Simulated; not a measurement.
# Sc2H: a trial structure relaxed, part 2 of 2

The task: take a trial cell of Sc2H to zero force and stress.

DFT PBE, scalar-relativistic, plane waves, PAW. The steps go on from the part before.

### Step 4. Spin check on a coarse mesh

The input, input.yaml:

```yaml
crystal:
  lattice:
    - [4.9627625621, 0.0, 0.0]
    - [-2.4813812811, 4.2978784517, 0.0]
    - [0.0, 0.0, 2.8240894072]
  atoms:
    - { symbol: Sc, position: [0.3333333333, 0.6666666667, 0.0], spin: 1.0 }
    - { symbol: Sc, position: [0.6666666667, 0.3333333333, 0.0], spin: 1.0 }
    - { symbol: H, position: [0.0, 0.0, 0.5] }
basis:
  ecutwfc: 420
kpoints:
  mp_grid: { grid: [6, 6, 6] }
hamiltonian:
  xc: pbe
scf:
  occupations: { method: gaussian, width: 0.1 }
  lower_state_search: "off"
output:
  forces: true
  stress: true
  eigenvalues: true
  populations: true
magnetization:
  spin_polarized: true
```

On the command line:

```sh
$ dft run input.yaml --threads 1 --pin off --max-ram 2560MiB --backend cpu --events-out ev --progress --plain --runs-dir out
```

Log (excerpt; [...] marks lines left out):

```text
[...]
SCF converged after 16 iterations
Magnetization: 1.0872 μB (12.0436 up, 10.9564 down)
Absolute magnetization: 1.1091 μB (∫|ρ↑−ρ↓|, with the PAW one-centre terms)
Spin contamination: 0.0221 ħ² per cell (⟨S²⟩ above its minimum at these occupations)
Per-site moments (μB) at R_I (Å): [(0.36174988469876734, 1.16493688047), (0.36174988469876734, 1.16493688047), (-0.0057122410258140304, 1.16493688047)]
Free energy (F): -4284.265253 eV
[...]
E sigma→0 (E₀):  -4284.258262 eV
Entropy (-TS):   -0.013982 eV (-4.661 meV/atom)
Fermi energy:    7.289821 eV
[...]
--- Forces (eV/Å), atoms counted from 1 ---
  atom   1  Sc    -0.00000000    -0.00000000     0.00000000
  atom   2  Sc     0.00000000     0.00000000    -0.00000000
  atom   3  H     -0.00000000     0.00000000     0.00000000
[...]
--- Stress (GPa, compression-positive) ---
        0.642551      -0.000000      -0.000000
       -0.000000       0.642551      -0.000000
       -0.000000      -0.000000      -0.033293
  P = ⅓ Tr σ = 0.4173 GPa (4.173 kbar)
--- Band table (eV; the first three rows and the last of 56) ---
  k-point 0 ↑: bands = ["-42.4881", "-42.3478", "-21.3772", "-21.3772", "-20.9111", "-20.9111", "-20.6233", "-20.5319", "1.5956", "6.3298", "7.2496", "7.3069", "7.3069", "7.4834", "7.4834", "8.2524", "10.1266"]
[...]
--- Löwdin populations: 3 sites ---
  site symbol       q [e]    m [muB]
     0     Sc     10.8079     0.5228
     1     Sc     10.8079     0.5228
     2      H      1.2005    -0.0069
  spilling = 0.007986 (of n_electrons = 23.000000)
```

Run time: 18 s. Hardware: 1 thread of Intel Xeon at 2.50GHz (Skylake/Cascade Lake), shared host; peak memory 0.37 GiB.

Per atom:

| atom | moment in the atom's sphere (μB) | Löwdin electrons |
| --- | --- | --- |
| Sc1 | 0.36 | 10.81 |
| Sc2 | 0.36 | 10.81 |
| H3 | -0.01 | 1.20 |

The Löwdin counts miss 0.18 of the 23 electrons, which the atomic orbitals do not span, so they are no charges.

The same cell is solved with trial moments on Sc. The largest site moment that stays is 0.36 μB and the cell's total 1.09 μB. The workflow keeps spin only above 0.25 μB on a site, so spin is kept from here on.

### Step 5. Final relaxation

The end of the coarse run is made exact in the group found at a tolerance of 0.06 Å and reduced to its primitive cell.

The input, input.yaml:

```yaml
crystal:
  lattice:
    - [4.9627625621, 0.0, 0.0]
    - [-2.4813812811, 4.2978784517, 0.0]
    - [0.0, 0.0, 2.8240894072]
  atoms:
    - { symbol: Sc, position: [0.3333333333, 0.6666666667, 0.0], spin: 0.4 }
    - { symbol: Sc, position: [0.6666666667, 0.3333333333, 0.0], spin: 0.4 }
    - { symbol: H, position: [0.0, 0.0, 0.5] }
basis:
  ecutwfc: 420
kpoints:
  mp_grid: { grid: [12, 12, 16] }
hamiltonian:
  xc: pbe
scf:
  occupations: { method: gaussian, width: 0.1 }
output:
  forces: true
  stress: true
  eigenvalues: true
  populations: true
  write_density: true
  write_potential: true
  elf: true
  volumetric_format: npy
magnetization:
  spin_polarized: true
relax:
  adjacent_minimum: "off"
  f_tol: 0.01
  max_steps: 80
  cell: { stress_tol: 0.05 }
```

On the command line:

```sh
$ dft run input.yaml --threads 1 --pin off --max-ram 2560MiB --backend cpu --events-out ev --progress --plain --runs-dir out
```

Log (excerpt; [...] marks lines left out):

```text
Warning: RAYON_NUM_THREADS=1 ignored (pool sized by the plan → 1); use --threads N
[...]
Pseudopotentials: kind: paw
Pseudopotential: Sc, paw, valence charge 11, recommended cutoff 420 eV (normal), Sc.paw
Pseudopotential: H, paw, valence charge 1, recommended cutoff 420 eV (normal), H.paw
Functional definition: PBE
[...]
Crystal: 3 atoms, lattice volume = 60.236 Å³
Basis set: ecut = 420 eV, 1191 PW (Γ), exchange–correlation on 72×72×40 points (8 copies of the dense FFT grid, shifted against one another)
Bands: 16, of which v1, the nominal top of the filled ones, is band 12 counted from 1 (11 counted from 0)
Symmetry: 24 space group operations
Space group: P6/mmm (ITA 191), of the structure as read, at distance tolerance 3.9e-5 Å
Magnetic group: BNS 191.233 (UNI 1463), of the structure as read, at distance tolerance 3.9e-5 Å
k-points: 171 of 2304
[...]
Starting moments: Σ|m| = 0.8 μB on 2 of 3 sites
[...]
--- Relaxed structure (3 steps of the walk, 3 accepted, 1 SCFs on fresh bases) ---
  F+E_penalty+E_count = -4284.25584718 eV   max|allowed force component| = 5.860e-17 eV/Å   (the final SCF, on the basis selected at the relaxed cell)
  cell:  # Å, volume = 61.0579 Å³
    - [4.995225754949469, 2.9056273706960565e-11, 6.095630530387007e-35]
    - [-2.497612877499898, 4.325992401410012, -3.0478152652242106e-35]
    - [-3.4687546292451383e-35, 0.0, 2.825535124233518]
  atoms:
    - { symbol: Sc, position: [0.3333333333333332, 0.6666666666666666, -3.6352593640157647e-34] }
    - { symbol: Sc, position: [0.6666666666666665, 0.3333333333333333, 3.6958636696172e-34] }
    - { symbol: H, position: [5.3512488860969864e-36, 7.468529593619069e-36, 0.5] }
--- Löwdin populations: 3 sites ---
  site symbol       q [e]    m [muB]
     0     Sc     10.8046     0.5950
     1     Sc     10.8046     0.5950
     2      H      1.2041    -0.0082
  spilling = 0.008118 (of n_electrons = 23.000000)
```

Run time: 4.7 min. Hardware: 1 thread of Intel Xeon at 2.50GHz (Skylake/Cascade Lake), shared host; peak memory 0.6 GiB.

Relaxation path:

```
step  E - E(step 1) (eV/cell)  largest force component (eV/Å)  pressure (GPa)  volume (Å³)
   1                   0.0000                          0.0000            0.40        60.24
   2                  -0.0012                          0.0000            0.05        60.96
   3                  -0.0011                          0.0000            0.00        61.06
   4                  -0.0014                          0.0000            0.00        61.06
```

Step 1 is the start. Step 4 repeats the geometry before it on a plane-wave basis chosen anew for that cell, so its energy need not be comparable with the rows above.

|  | before | after | change |
| --- | --- | --- | --- |
| a (Å) | 4.963 | 4.995 | +0.7 % |
| b (Å) | 4.963 | 4.995 | +0.7 % |
| c (Å) | 2.824 | 2.826 | +0.1 % |
| volume (Å³/atom) | 20.08 | 20.35 | +1.4 % |
| shortest distance (Å) | 2.824 | 2.826 | +0.1 % |
| space group (0.01 Å) | P6/mmm | P6/mmm | same |

The run keeps the 24 symmetry operations of the start, so it could not have lowered the symmetry.

By site:

| atom | moment in the atom's sphere (μB) | Löwdin electrons |
| --- | --- | --- |
| Sc1 | 0.41 | 10.80 |
| Sc2 | 0.41 | 10.80 |
| H3 | -0.01 | 1.20 |

The Löwdin counts miss 0.19 of the 23 electrons, which the atomic orbitals do not span, so they are no charges.

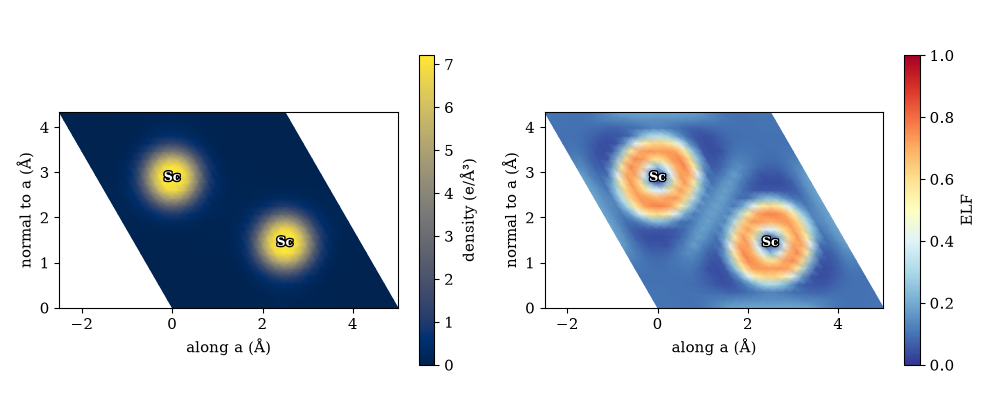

Density (left) and ELF (right) in a lattice plane of the grid's cell (edges 5.00 and 5.00 Å, at 0.000 of the third edge), which holds Sc. Only atoms in the plane are labelled. Both are smooth fields of the valence electrons: close to the nuclei they are not physical.

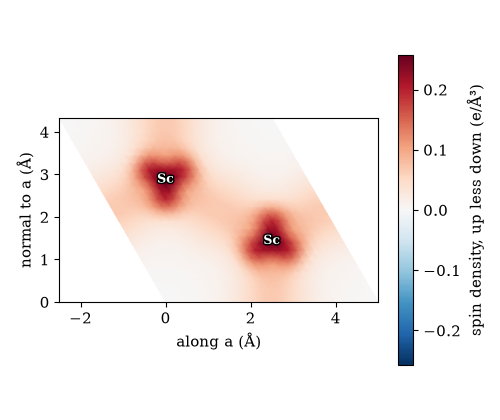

Spin density in a lattice plane of the grid's cell (edges 5.00 and 5.00 Å, at 0.000 of the third edge), which holds Sc.

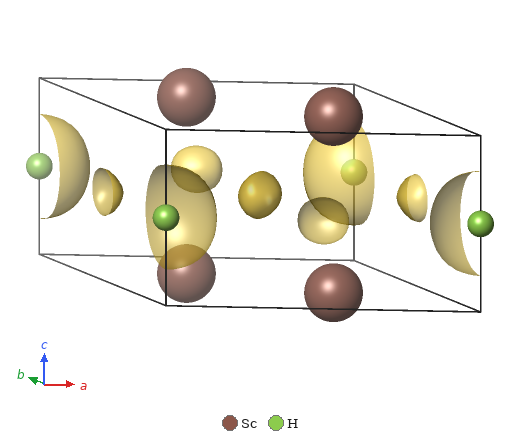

Surface of ELF = 0.80, drawn in one cell.

Outside the cores ELF peaks at 1.00 at H; 0.86 between the atoms, 2.0 Å from Sc.

### Step 6. The same system, input altered

The input, input.yaml:

```yaml
crystal:
  lattice:
    - [4.9952257549, 0.0, 0.0]
    - [-2.4976128775, 4.3259924014, 0.0]
    - [0.0, 0.0, 2.8255351242]
  atoms:
    - { symbol: Sc, position: [0.3333333333, 0.6666666667, 0.0], spin: 0.4 }
    - { symbol: Sc, position: [0.6666666667, 0.3333333333, 0.0], spin: 0.4 }
    - { symbol: H, position: [0.0, 0.0, 0.5] }
basis:
  ecutwfc: 420
kpoints:
  mp_grid: { grid: [12, 12, 16] }
hamiltonian:
  xc: pbe
scf:
  occupations: { method: gaussian, width: 0.1 }
  max_iter: 75
output:
  forces: true
  eigenvalues: true
  stress: true
magnetization:
  spin_polarized: true
accuracy: 2.5
```

On the command line:

```sh
$ dft run input.yaml --threads 1 --pin off --max-ram 2560MiB --backend cpu --events-out ev --progress --plain --runs-dir out
```

Log:

```text
Error: YAML parse error: error: line 25 column 1: unknown variant `2.5`, expected one of low, medium, high
  --> <input>:25:1
   |
23 | magnetization:
24 |   spin_polarized: true
25 | accuracy: 2.5
   | ^ unknown variant `2.5`, expected one of low, medium, high
```

Wall time 0.06 s (1 thread of Intel Xeon at 2.50GHz (Skylake/Cascade Lake), shared host); peak memory 0.028 GiB.

### Step 7. Diagnosis

The program refused the input before any cycle. The line that matters: «line 25 column 1: unknown variant `2.5`, expected one of low, medium, high»

The suspect setting: accuracy is 2.5. The key wants another kind of value (number, word, list or true/false) than the one typed.

The cure: delete accuracy (the default then holds).

### Step 8. Results

This closing draws on all 2 parts. Changes of volume or cell count from the first structure of part 1.

| quantity | value |
| --- | --- |
| symmetry at the end (tolerance 0.05 Å) | space group P6/mmm (No. 191) |
| conventional cell | a = 4.995 Å, b = 4.995 Å, c = 2.826 Å, α = 90.00°, β = 90.00°, γ = 120.00° |
| volume | 20.35 Å³/atom |
| energy over the elements (uncorrected; H, N, O, F and Cl as molecules) | +1.08 eV/atom |
| gap on the mesh | none (metal) |
| total moment | 1.23 μB/cell |

**Reading.** The space group P6/mmm (No. 191) is kept, and the volume per atom grows by 67.9 % from the first guess. The formation energy is positive, so the separate elements lie lower. No finished test with a distortion of lower symmetry is shown, so the end may be a saddle point. Other magnetic orders were not searched.
